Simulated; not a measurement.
# linear Ge chain: one bond drawn out, part 2 of 4

Aim: how does the conductance of a linear Ge chain fall as one bond is opened?

DFT PBE, plane waves, PAW; relaxation of a chain's period (the session's first sound run).

So far. Step 2 (Relaxing the period): The cell's length comes to 2.356 Å with no moment.

**3. Bands of the perfect wire**

This step: DFT PBE, plane waves, PAW; channels and complex bands of a perfect chain.

At the relaxed period the Bloch states of the perfect chain are found at each energy: those that move forward count the open channels, and those that decay describe how a disturbance dies away inside the wire itself. An energy step of 0.035 eV is under the 0.039 eV that the program asks for its thermal average at 300 K.

Input file input.yaml:

```yaml
crystal:
  lattice:
    - [7.5, 0.0, 0.0]
    - [0.0, 7.5, 0.0]
    - [0.0, 0.0, 2.3558389269]
  atoms:
    - { symbol: Ge, position: [0.5, 0.5, 0.0] }
kpoints:
  mp_grid: { grid: [1, 1, 34] }
scf:
  occupations: { method: fermi_dirac, width: 0.05 }
hamiltonian:
  xc: pbe
output:
  transmission:
    e_range: [-2, 2]
    de: 0.035
    kmesh: [1, 1]
    reduced_basis: true
    leads: [[0, 0]]
```

Launch:

```console
$ dft run input.yaml --threads 4 --pin off --max-ram 8192MiB --backend cpu --events-out ev --progress --plain --runs-dir out
```

Numbers of over 12 decimals in the logs are rounded to 6 here.

Output:

```text
[...]
Crystal: 1 atoms, lattice volume = 132.516 Å³
Basis set: ecut = 420 eV, 2583 PW (Γ)
Bands: 11, of which v1, the nominal top of the filled ones, is band 7 counted from 1 (6 counted from 0)
Symmetry: 16 space group operations
[...]
k-points: 18 of 34
[...]
SCF iter   1: F=—  HF=-4293.439065 eV  |F-HF|=—  |Δ(HF+E_count)|=         —  Δρ=2.25e-3  dr2=7.85e-3  ethr=1.77e-3  ⟨swp⟩=5.8  Hψ=1174  notcnv=0
[...]
SCF iter   6: F=-4293.439138 eV  HF=-4293.439138 eV  |F-HF|=1.24e-8  |Δ(HF+E_count)|=   6.16e-7  Δρ=2.87e-6  dr2=8.40e-9  ethr=7.14e-10  ⟨swp⟩=5.4  Hψ=798  notcnv=0
SCF 1 converged in 6 iterations: F = -4293.439138 eV  dr2 = 8.40e-9
[...]
transmission: 3 of 18 steps passed
transmission: 6 of 18 steps passed
[...]
transmission: 18 of 18 steps passed
SCF converged after 6 iterations
Free energy (F): -4293.439138 eV
[...]
Internal energy: -4293.431988 eV  (E = F + TS)
E sigma→0 (E₀):  -4293.435563 eV
Entropy (-TS):   -0.007151 eV (-7.151 meV/atom)
Fermi energy:    -2.586616 eV
[...]
--- Band table (eV; the first three rows and the last of 18) ---
  k-point 0: bands = [... 3 lower, -26.8263, -26.8263, -12.5059, -3.7168, -3.7168, 0.8076, 2.3860, 3.7021]
  k-point 1: bands = [... 3 lower, -26.8285, -26.8285, -12.4835, -3.6922, -3.6922, 0.8304, 2.4092, 3.7252]
  k-point 2: bands = [... 3 lower, -26.8348, -26.8348, -12.4163, -3.6188, -3.6188, 0.8990, 2.4791, 3.7944]
  k-point 17: bands = [... 3 lower, -26.9186, -26.6970, -5.8196, -5.6460, 1.6785, 1.6785, 5.3091, 5.3091]
--- Transmission ---
  basis      : 497 plane waves across, 3 finite elements along
  points     : 1, standing for a mesh of 1 x 1
  filling    : by the input's occupations and mesh, since the crystals that have channels conduct as metals do. If one of these is a semiconductor, that mesh has misplaced its level
  energies   : 115 from -2.000000 to 1.990000 eV about the Fermi level, 0.035000 eV apart; the leads are filled to 0.000000 eV, and channels, transmission and decay are at -0.005000 eV
  crystal 0  : Ge1, at the sites [0, 0], period 2.3558 Å: whole cells are its period
    offset         : up to 0.0000 Å between an atom of the period and one for which it stands
    filled         : 24.8 meV over the level at which it is neutral
    channels       : 3.000000e0 a spin
    conductance    : 4.1323e14 S/m² at 300 K; may be off by some 0.0 % by where its bands' edges are placed, 0.0 % from the distance to neutral
```

The job ended after 4.4 s (4 threads of Intel Xeon Platinum 8488C (Sapphire Rapids), shared host; peak memory 0.49 GiB; 14 s of CPU time).

The column dr2 measures how far the density is from self-consistency, as an energy; F and HF (Harris–Foulkes) agree once it is small.

This step gave:

```
energy at zero smearing                                  : -4293.4356 eV
channels at the energy nearest the Fermi level, one spin : 3
conductance of the lead as this run defines it           : 3.000 G₀
band gap                                                 : 0 eV
```

The open channels of the lead, one spin by energy, zero at the Fermi level:

| energy (eV) | open channels of the lead, one spin |
| --- | --- |
| -2.000 | 1 |
| -1.790 | 1 |
| -1.615 | 1 |
| -1.405 | 1 |
| -1.195 | 1 |
| -0.985 | 3 |
| -0.810 | 3 |
| -0.600 | 3 |
| -0.390 | 3 |
| -0.215 | 3 |
| -0.005 | 3 |
| 0.205 | 3 |
| 0.415 | 3 |
| 0.590 | 3 |
| 0.800 | 3 |
| 1.010 | 3 |
| 1.185 | 3 |
| 1.395 | 3 |
| 1.605 | 3 |
| 1.815 | 3 |

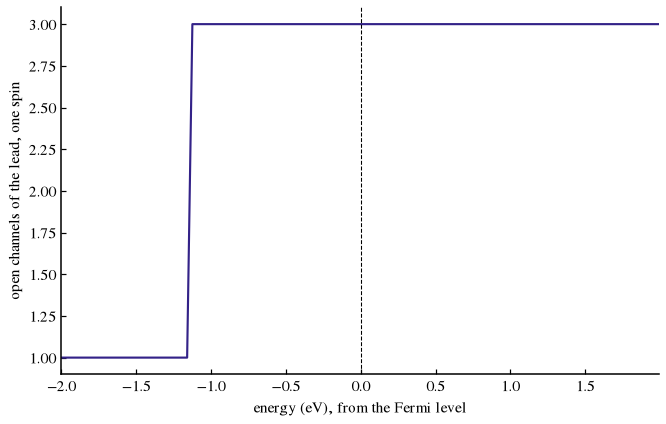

Open channels of the lead, one spin against energy.

The slowest values at each energy, most degenerate partners merged, listed up to 1.5 1/Å. The Im kz of the slowest decaying states by energy, zero at the Fermi level:

| energy (eV) | decay 1 (Å⁻¹) | decay 2 (Å⁻¹) | decay 3 (Å⁻¹) | decay 4 (Å⁻¹) |
| --- | --- | --- | --- | --- |
| -2.000 | 0.465 | 1.20 | 1.36 | 1.49 |
| -1.510 | 0.308 | 1.15 | 1.31 | 1.44 |
| -0.985 | 1.08 | 1.26 | 1.39 | 1.41 |
| -0.495 | 1.02 | 1.20 | 1.35 | 1.36 |
| -0.005 | 0.953 | 1.15 | 1.30 | 1.32 |
| 0.485 | 0.882 | 1.09 | 1.25 | 1.27 |
| 1.010 | 0.798 | 1.02 | 1.19 | 1.21 |
| 1.500 | 0.712 | 0.958 | 1.13 | 1.16 |

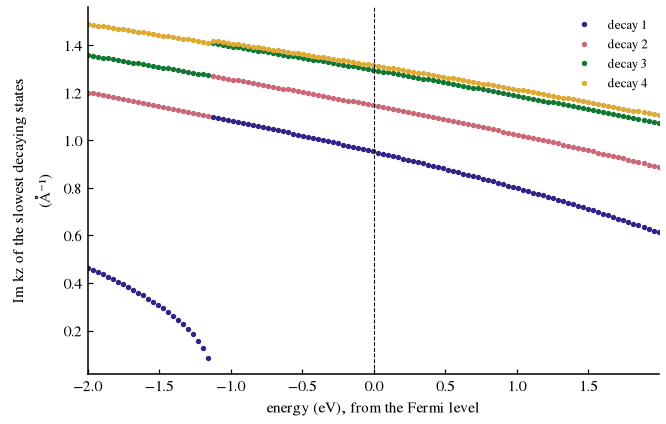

Im kz of the slowest decaying states against energy.

By hand: the program gives 4.1323 × 10^14 S/m² over the cell's cross-section of 56.25 Å² = 5.625 × 10^-19 m², so one cell conducts 2.324 × 10^-4 S. Divided by G0 = 2e²/h = 7.748 × 10^-5 S this is 3.00 G0, a resistance of 4.30 kΩ.

At the computed energy nearest the Fermi level there are 3 channels a spin, and the thermal average gives 3.00 G₀.

**4. Transmission between the leads, stretch of the bond -0.2 Å**

This step: DFT PBE, plane waves, PAW; transmission of a junction in a chain.

System of this step: linear Ge chain. The cell holds 13 atoms: 13 Ge. Its edges and angles: a = 7.500 Å, b = 7.500 Å, c = 30.426 Å, α = 90.0°, β = 90.0°, γ = 90.0°. Vacuum lies along a and b. The structure's axis is c.

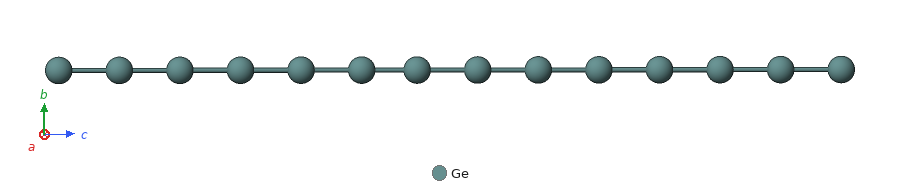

The cell of this step (germanium teal). Some periodic images of atoms are drawn too.

The cell is now read as a scatterer between two semi-infinite leads, named by two sites one period apart. The scattering states in its self-consistent potential are matched to the leads' states at each energy. One point across is taken, as for a wire in vacuum.

Input file input.yaml:

```yaml
crystal:
  lattice:
    - [7.5, 0.0, 0.0]
    - [0.0, 7.5, 0.0]
    - [0.0, 0.0, 30.4259060491]
  atoms:
    - { symbol: Ge, position: [0.5, 0.5, 0.0] }
    - { symbol: Ge, position: [0.5, 0.5, 0.077428719] }
    - { symbol: Ge, position: [0.5, 0.5, 0.154857438] }
    - { symbol: Ge, position: [0.5, 0.5, 0.232286157] }
    - { symbol: Ge, position: [0.5, 0.5, 0.309714876] }
    - { symbol: Ge, position: [0.5, 0.5, 0.387143595] }
    - { symbol: Ge, position: [0.5, 0.5, 0.457998968] }
    - { symbol: Ge, position: [0.5, 0.5, 0.535427687] }
    - { symbol: Ge, position: [0.5, 0.5, 0.612856405] }
    - { symbol: Ge, position: [0.5, 0.5, 0.690285124] }
    - { symbol: Ge, position: [0.5, 0.5, 0.767713843] }
    - { symbol: Ge, position: [0.5, 0.5, 0.845142562] }
    - { symbol: Ge, position: [0.5, 0.5, 0.922571281] }
kpoints:
  mp_grid: { grid: [1, 1, 4] }
scf:
  occupations: { method: fermi_dirac, width: 0.05 }
hamiltonian:
  xc: pbe
output:
  transmission:
    e_range: [-2, 2]
    de: 0.035
    kmesh: [1, 1]
    reduced_basis: true
    leads: [[12, 0]]
  dos: { projected: true, e_range: [-4, 3] }
  write_potential: true
  write_density: true
  volumetric_format: npy
```

Output:

```text
[...]
Crystal: 13 atoms, lattice volume = 1711.457 Å³
Basis set: ecut = 420 eV, 33493 PW (Γ)
Bands: 110, of which v1, the nominal top of the filled ones, is band 91 counted from 1 (90 counted from 0)
Symmetry: 16 space group operations
[...]
k-points: 3 of 4
[...]
SCF iter   1: F=—  HF=-55814.453402 eV  |F-HF|=—  |Δ(HF+E_count)|=         —  Δρ=2.35e-3  dr2=1.37e-1  ethr=1.77e-3  ⟨swp⟩=5.7  Hψ=1087  notcnv=0  defer=9
[...]
SCF iter   8: F=-55814.451332 eV  HF=-55814.451332 eV  |F-HF|=1.81e-8  |Δ(HF+E_count)|=   8.21e-8  Δρ=1.24e-6  dr2=2.73e-8  ethr=5.49e-11  ⟨swp⟩=10.3  Hψ=1051  notcnv=0
SCF 1 converged in 8 iterations: F = -55814.451332 eV  dr2 = 2.73e-8
[...]
transmission: 38 of 228 steps passed
transmission: 76 of 228 steps passed
[...]
transmission: 228 of 228 steps passed
WARN: The output density's exchange-correlation potential varies sharply where the density is thin. Do not read a vacuum level from v_tot or v_xc, or from such a field of the output density. On a cell that repeats whose density bears no net charge and no dipole along the vacuum's axis use v_es (v_loc + v_h of the components); under efield.dipole_correction with no amplitude use v_es + v_field, which holds any externa [...]
SCF converged after 8 iterations
Free energy (F): -55814.451332 eV
[...]
Internal energy: -55814.357711 eV  (E = F + TS)
E sigma→0 (E₀):  -55814.404521 eV
Entropy (-TS):   -0.093621 eV (-7.202 meV/atom)
Fermi energy:    -2.614565 eV
[...]
--- Band table (eV) ---
  k-point 0: bands = [... 87 lower, -3.0776, -3.0263, -3.0263, -2.2575, -2.2575, -2.1935, -2.1935, -2.1307, ... 15 higher]
  k-point 1: bands = [... 87 lower, -3.2087, -2.8741, -2.8741, -2.7117, -2.4620, -2.4620, -1.9712, -1.9712, ... 15 higher]
  k-point 2: bands = [... 87 lower, -3.3184, -3.2751, -2.6976, -2.6976, -2.6581, -2.6581, -1.7396, -1.7396, ... 15 higher]
--- Transmission ---
  basis      : 497 plane waves across, 38 finite elements along
  points     : 1, standing for a mesh of 1 x 1
[...]
crystal 0  : Ge1, at the sites [12, 0], period 2.3558 Å, over 30.63 Å; its Hamiltonian steps by up to 20.9 meV
[...]
filled         : 14.4 meV under the level at which it is neutral
    channels       : 3.000000e0 a spin
[...]
junction   : crystal 0 to crystal 0, -1.88 to 26.19 Å
    transmission   : 2.927709e0 a spin
    error estimate : 6.331215e-4 a spin from the reduction of the transverse basis, at the most 2.186396e-3 at -0.915000 eV
    conductance    : 4.0317e14 S/m² at 300 K (4.0316e14 on every other energy)
    error estimate : 0.0 % from the energy spacing and 0.0 % from band edges of the leads and from resonances (wavevectors taken as independent; lower de), 0.0 % from the reduction of the transverse basis, 0.1 % from the steps of its leads' Hamiltonians or their offsets (lay more layers), 0.0 % from the distance to neutral
    resistance     : 6.0433e-5 Ω µm² beyond half of each lead's own
```

Wall time 23 s (4 threads); peak memory 3 GiB; 83 s of CPU time.

Numbers from this step:

```
energy at zero smearing                                      : -55814.4045 eV
transmission at the energy nearest the Fermi level, one spin : 2.928
step of the lead's Hamiltonian                               : 20.9 meV
conductance of the junction                                  : 2.927 G₀
```

The transmission, one spin by energy, zero at the Fermi level:

| energy (eV) | transmission, one spin |
| --- | --- |
| -2.0000 | 0.966 |
| -1.7550 | 0.968 |
| -1.5100 | 0.970 |
| -1.2650 | 0.971 |
| -0.9850 | 2.26 |
| -0.7400 | 2.74 |
| -0.4950 | 2.84 |
| -0.2500 | 2.91 |
| -0.0750 | 2.93 |
| -0.0050 | 2.93 |
| 0.2400 | 2.91 |
| 0.4850 | 2.88 |
| 0.7650 | 2.87 |
| 1.0100 | 2.87 |
| 1.2550 | 2.86 |
| 1.5000 | 2.85 |
| 1.7450 | 2.85 |

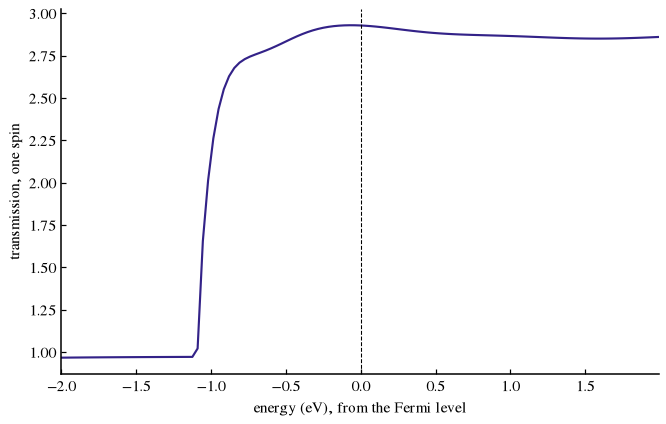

Transmission, one spin against energy.

The open channels of the lead, one spin by energy, zero at the Fermi level:

(Unchanged from step 3.)

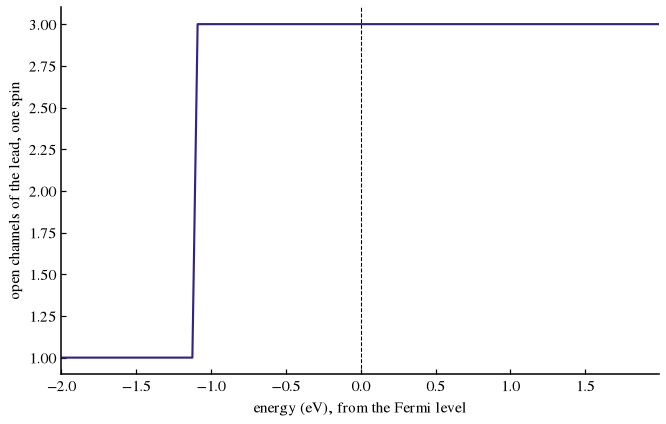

Open channels of the lead, one spin against energy.

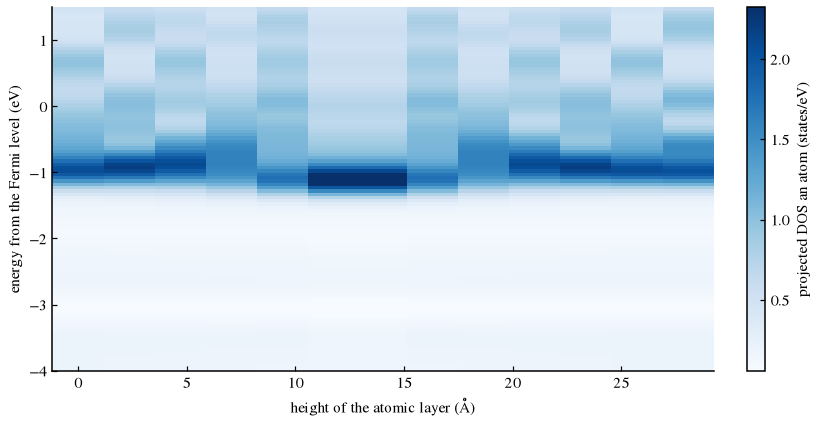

Projected DOS an atom over height of the atomic layer and energy from the Fermi level. Layers: Ge Ge Ge Ge Ge Ge Ge Ge Ge Ge Ge Ge Ge (hydrogen named only where alone); broadened by a Gaussian of 0.15 eV, since few k-points sample the long cell.

By hand: the program gives 4.0317 × 10^14 S/m² over the cell's cross-section of 56.25 Å² = 5.625 × 10^-19 m², so one cell conducts 2.268 × 10^-4 S. Divided by G0 = 2e²/h = 7.748 × 10^-5 S this is 2.93 G0, a resistance of 4.41 kΩ.

The conductance is 2.93 G₀, with 3 channels a spin open in the lead. The lead's Hamiltonian steps by 20.9 meV, which the program lets pass, though it counts in the error estimate.

**5. Transmission between the leads, stretch of the bond 0.3 Å**

The bond is now opened by 0.3 Å, the other bonds kept.

The cell differs from the one that the last finished run ended in (c 30.426 → 30.926 Å).

input.yaml, the sections that differ from step 4:

```yaml
crystal:
  lattice:
    - [7.5, 0.0, 0.0]
    - [0.0, 7.5, 0.0]
    - [0.0, 0.0, 30.9259060491]
  atoms:
    - { symbol: Ge, position: [0.5, 0.5, 0.0] }
    - { symbol: Ge, position: [0.5, 0.5, 0.076176877] }
    - { symbol: Ge, position: [0.5, 0.5, 0.152353753] }
    - { symbol: Ge, position: [0.5, 0.5, 0.22853063] }
    - { symbol: Ge, position: [0.5, 0.5, 0.304707506] }
    - { symbol: Ge, position: [0.5, 0.5, 0.380884383] }
    - { symbol: Ge, position: [0.5, 0.5, 0.466761864] }
    - { symbol: Ge, position: [0.5, 0.5, 0.542938741] }
    - { symbol: Ge, position: [0.5, 0.5, 0.619115617] }
    - { symbol: Ge, position: [0.5, 0.5, 0.695292494] }
    - { symbol: Ge, position: [0.5, 0.5, 0.77146937] }
    - { symbol: Ge, position: [0.5, 0.5, 0.847646247] }
    - { symbol: Ge, position: [0.5, 0.5, 0.923823123] }
# kpoints, scf, hamiltonian, output: as in step 4
```

Output:

```text
[...]
Crystal: 13 atoms, lattice volume = 1739.582 Å³
Basis set: ecut = 420 eV, 34079 PW (Γ)
Bands: 110, of which v1, the nominal top of the filled ones, is band 91 counted from 1 (90 counted from 0)
Symmetry: 16 space group operations
[...]
k-points: 3 of 4
[...]
SCF iter   1: F=—  HF=-55814.576161 eV  |F-HF|=—  |Δ(HF+E_count)|=         —  Δρ=2.36e-3  dr2=3.56e-1  ethr=1.77e-3  ⟨swp⟩=6.0  Hψ=1058  notcnv=0  defer=13
[...]
SCF iter   8: F=-55814.560661 eV  HF=-55814.560661 eV  |F-HF|=4.59e-9  |Δ(HF+E_count)|=   4.57e-8  Δρ=1.70e-6  dr2=5.44e-8  ethr=5.49e-11  ⟨swp⟩=11.0  Hψ=1121  notcnv=0
SCF 1 converged in 8 iterations: F = -55814.560661 eV  dr2 = 5.44e-8
[...]
transmission: 39 of 234 steps passed
transmission: 78 of 234 steps passed
[...]
transmission: 234 of 234 steps passed
[...]
SCF converged after 8 iterations
Free energy (F): -55814.560661 eV
[...]
Internal energy: -55814.478594 eV  (E = F + TS)
E sigma→0 (E₀):  -55814.519627 eV
Entropy (-TS):   -0.082067 eV (-6.313 meV/atom)
Fermi energy:    -2.621751 eV
[...]
--- Band table (eV) ---
  k-point 0: bands = [... 87 lower, -3.0696, -2.9914, -2.9914, -2.3923, -2.2872, -2.2872, -2.1889, -2.1889, ... 15 higher]
  k-point 1: bands = [... 87 lower, -3.1813, -2.9188, -2.8589, -2.8589, -2.4660, -2.4660, -1.9942, -1.9942, ... 15 higher]
  k-point 2: bands = [... 87 lower, -3.2745, -3.2745, -2.7022, -2.7022, -2.6412, -2.6412, -1.7935, -1.7935, ... 15 higher]
--- Transmission ---
  basis      : 497 plane waves across, 39 finite elements along
  points     : 1, standing for a mesh of 1 x 1
[...]
filled         : 15.1 meV under the level at which it is neutral
    channels       : 3.000000e0 a spin
[...]
junction   : crystal 0 to crystal 0, -1.88 to 26.69 Å
    transmission   : 2.818503e0 a spin
[...]
conductance    : 3.8794e14 S/m² at 300 K (3.8792e14 on every other energy)
[...]
resistance     : 1.5779e-4 Ω µm² beyond half of each lead's own
```

The job ended after 24 s (4 threads; peak memory 3 GiB).

Numbers from this step:

```
energy at zero smearing                                      : -55814.5196 eV
transmission at the energy nearest the Fermi level, one spin : 2.819
step of the lead's Hamiltonian                               : 33.3 meV
conductance of the junction                                  : 2.816 G₀
```

The transmission, one spin by energy, zero at the Fermi level:

| energy (eV) | transmission, one spin |
| --- | --- |
| -2.000 | 0.917 |
| -1.790 | 0.921 |
| -1.615 | 0.923 |
| -1.405 | 0.925 |
| -1.195 | 0.927 |
| -0.985 | 1.74 |
| -0.810 | 2.34 |
| -0.600 | 2.50 |
| -0.390 | 2.67 |
| -0.215 | 2.79 |
| -0.040 | 2.82 |
| -0.005 | 2.82 |
| 0.205 | 2.78 |
| 0.415 | 2.73 |
| 0.590 | 2.70 |
| 0.800 | 2.69 |
| 1.010 | 2.68 |
| 1.185 | 2.67 |
| 1.395 | 2.66 |
| 1.605 | 2.65 |
| 1.815 | 2.67 |

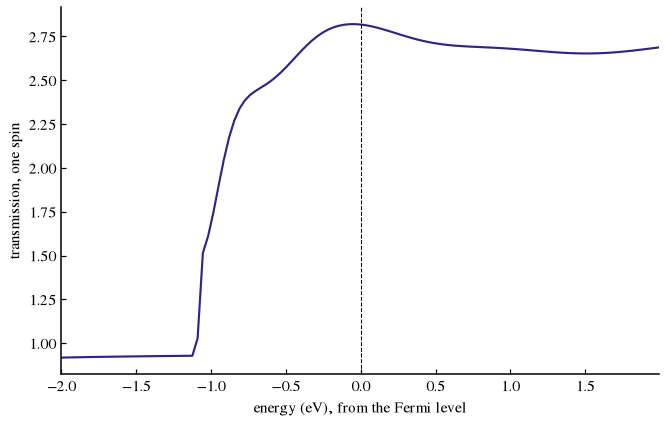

Transmission, one spin, plotted against energy.

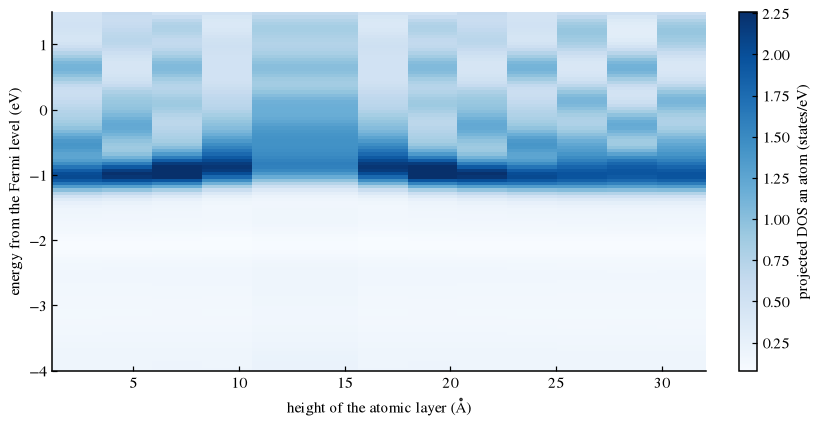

Projected DOS an atom over height of the atomic layer and energy from the Fermi level. Layers: Ge Ge Ge Ge Ge Ge Ge Ge Ge Ge Ge Ge Ge (hydrogen named only where alone); broadened by a Gaussian of 0.15 eV, since few k-points sample the long cell.

The conductance is 2.82 G₀, with 3 channels a spin open in the lead. The conductance is 0.96 times that of the last run that gave one. The lead's Hamiltonian steps by 33.3 meV, which the program calls too much for a lead.

(Part 2 of 4 ends here.)

[Logs are printed without paths, hosts, clocks, repeated set-up lines and the standing remarks that a program may print on its own settings, such as how far it seeks lower states.]

[Hosts, paths, dates, database ids (printed as entryN), source tags and the programs' standing remarks are cut or masked in the printed files.]
